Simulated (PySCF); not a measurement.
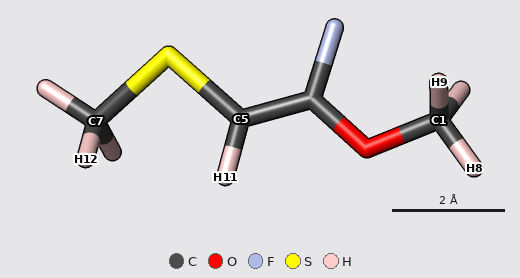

*The structure (stick view, seen at a tilt; atoms are numbered from 1 in the order of the input).*

## C₄H₇FOS: excited-state calculation

The run: excited-state calculation of C₄H₇FOS. Method and program: TDDFT PBE0/def2-SVP, vertical, gas phase, core orbitals frozen in the response (PySCF 2.14.0).

The geometry comes from this level: GFN2-xTB. It belongs to a series of runs on one base structure; here: PBE0/def2-SVP; 25 states.

Input:
```
{"job": {"kind": "uv", "xc": "PBE0", "basis": "def2-SVP", "nstates": 25, "ntriplets": 2, "tda": false}, "charge": 0, "multiplicity": 1}
C      3.050575     0.339246     0.519926
O      1.774549     0.376949    -0.094780
C      0.725879    -0.034271     0.643548
F      1.015166    -0.341247     1.923719
C     -0.508475    -0.135482     0.160032
S     -1.885154    -0.685276     1.105951
C     -3.209611    -0.221546    -0.050100
H      3.748499     0.679486    -0.241102
H      3.308564    -0.675555     0.833900
H      3.092220     1.004943     1.386150
H     -0.694397     0.111815    -0.868540
H     -3.064007    -0.735369    -0.995796
H     -3.212144     0.855475    -0.189038
H     -4.142342    -0.539642     0.404015
```

The first line tells a small driver script what to run in PySCF; the rest is the geometry in Å.

Machine: 1 CPU thread, shared host.

Launched with:
```bash
OMP_NUM_THREADS=1 python <driver script> task.json out
```

Log:
```
coarse grid: 12480 points
cycle   1  E = -728.8062493492  dE =  8.723e-01  |g| = 6.451e-01  |ddm| = 3.932e+00
cycle   2  E = -728.7483964684  dE =  5.785e-02  |g| = 8.612e-01  |ddm| = 1.270e+00
cycle   3  E = -728.8852193218  dE = -1.368e-01  |g| = 6.945e-02  |ddm| = 7.203e-01
cycle   4  E = -728.8862556823  dE = -1.036e-03  |g| = 2.890e-02  |ddm| = 1.176e-01
cycle   5  E = -728.8864325200  dE = -1.768e-04  |g| = 1.121e-02  |ddm| = 4.172e-02
cycle   6  E = -728.8864593320  dE = -2.681e-05  |g| = 3.286e-03  |ddm| = 1.335e-02
cycle   7  E = -728.8864618087  dE = -2.477e-06  |g| = 6.613e-04  |ddm| = 3.473e-03
final grid: 117000 points
cycle   8  E = -728.9755790382  dE = -2.331e-05  |g| = 1.156e-02  |ddm| = 3.514e-02
cycle   9  E = -728.9755547600  dE =  2.428e-05  |g| = 1.599e-02  |ddm| = 2.305e-02
cycle  10  E = -728.9756077572  dE = -5.300e-05  |g| = 1.588e-03  |ddm| = 1.372e-02
cycle  11  E = -728.9756083599  dE = -6.026e-07  |g| = 2.761e-04  |ddm| = 1.882e-03
cycle  12  E = -728.9756083764  dE = -1.651e-08  |g| = 1.103e-04  |ddm| = 3.792e-04
cycle  13  E = -728.9756083790  dE = -2.620e-09  |g| = 2.373e-05  |ddm| = 1.060e-04
cycle  14  E = -728.9756083791  dE = -1.373e-10  |g| = 6.927e-06  |ddm| = 4.375e-05
```

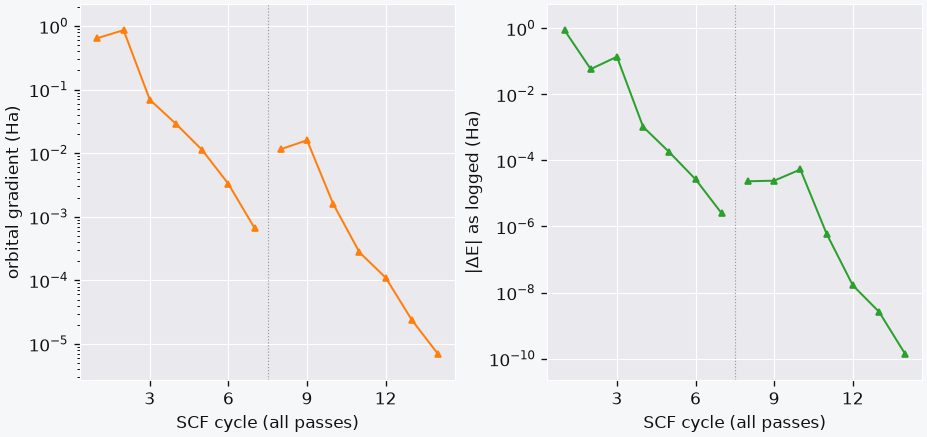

*Convergence of the self-consistent field: orbital gradient and size of the energy change against the SCF cycle. The dotted line marks the change from a coarse to the final integration grid.*

The first 7 cycles use a coarse grid, the final grid takes over at cycle 8, and the field converges after 14 cycles in all.

```
converged SCF energy = -728.9756083791

Static polarisability (au): isotropic 65.886, principal 41.318 53.318 103.023

Singlet excitations
state   eV       nm        f      main configurations
  1   5.3010    233.9   0.01755   H->L+1 0.75, H->L 0.20
  2   5.8554    211.7   0.01442   H->L+2 0.85
  3   6.0197    206.0   0.39235   H->L 0.73, H->L+1 0.20
  4   6.6955    185.2   0.00532   H->L+3 0.88
  5   6.7173    184.6   0.00407   H->L+4 0.89
  6   7.7617    159.7   0.00129   H->L+5 0.70, H->L+6 0.24
  7   7.9074    156.8   0.11189   H-1->L 0.45, H-1->L+1 0.36
  8   8.0444    154.1   0.00910   H->L+6 0.69, H->L+5 0.26
  9   8.0753    153.5   0.02636   H->L+7 0.44, H->L+8 0.40
 10   8.1441    152.2   0.02338   H->L+7 0.32, H->L+8 0.28, H->L+9 0.18
 11   8.2312    150.6   0.10556   H-1->L+1 0.43, H-1->L 0.25, H->L+8 0.15
 12   8.3396    148.7   0.00173   H->L+10 0.36, H-1->L+2 0.35, H->L+7 0.13
 13   8.5641    144.8   0.01962   H->L+9 0.48, H-1->L+2 0.32
 14   8.6522    143.3   0.01111   H->L+10 0.45, H->L+9 0.21, H-1->L+2 0.17
 15   8.7458    141.8   0.00383   H-2->L 0.83
 16   9.2777    133.6   0.01244   H-1->L+3 0.67, H->L+11 0.12, H-1->L+4 0.12
 17   9.3123    133.1   0.00431   H-1->L+4 0.64, H-1->L+3 0.16
 18   9.4343    131.4   0.08991   H->L+11 0.41, H-2->L+1 0.40, H-1->L+4 0.09
 19   9.4652    131.0   0.08036   H-2->L+1 0.46, H->L+11 0.35
 20   9.6780    128.1   0.02176   H-2->L+2 0.85, H-2->L+3 0.10
 21   9.7044    127.8   0.00021   H-4->L 0.77, H-3->L 0.15
 22  10.0196    123.7   0.00745   H-3->L 0.76, H-4->L 0.15
 23  10.3703    119.6   0.03127   H-1->L+5 0.38, H-2->L+4 0.32, H-1->L+6 0.11
 24  10.4190    119.0   0.03340   H-3->L+2 0.33, H-1->L+5 0.24, H-2->L+4 0.10
 25  10.4615    118.5   0.06395   H-2->L+4 0.35, H-3->L+2 0.24

Triplet excitations (Tamm-Dancoff, eV): 3.8740 4.8536
```

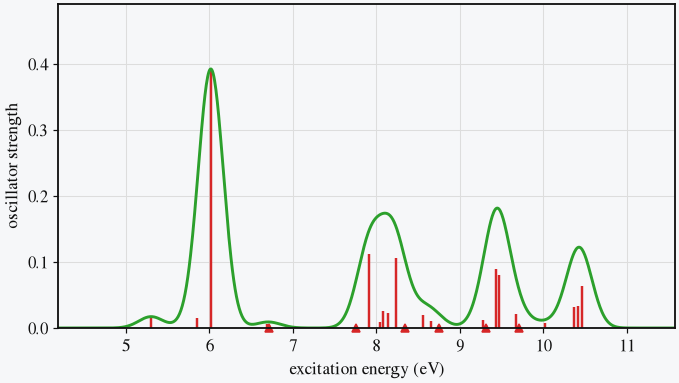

*Computed excitations as sticks (degenerate states added up, dark ones marked on the axis), with a Gaussian envelope of 0.35 eV full width at half maximum, scaled to the tallest.*

Of the 25 states the lowest lies at 5.30 eV (f = 0.018); the strongest line is at 6.02 eV, or 206 nm (f = 0.392).

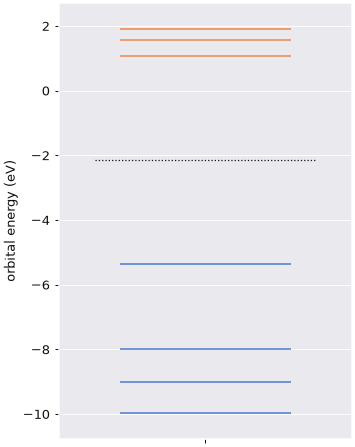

*Orbital energies near the frontier; the dotted line parts filled from empty levels, and levels within 0.02 eV of each other stand side by side.*

Highest filled −5.36 eV, lowest empty 1.09 eV, 6.45 eV apart.

Key numbers:

| quantity | value |
| --- | --- |
| outcome | converged |
| total energy | −728.975608 hartree |
| HOMO | −5.36 eV |
| LUMO | 1.09 eV |
| dipole moment | 1.64 D |
| mean polarisability | 65.89 a.u. |
| lowest singlet excitation | 5.30 eV |
| wall time | 27 s |
| peak memory | 0.71 GiB |

Settings chosen away from the usual ones: PBE0/def2-SVP; 25 states.

Hardware: one thread of Arm Neoverse V1. The machine was shared with other jobs.
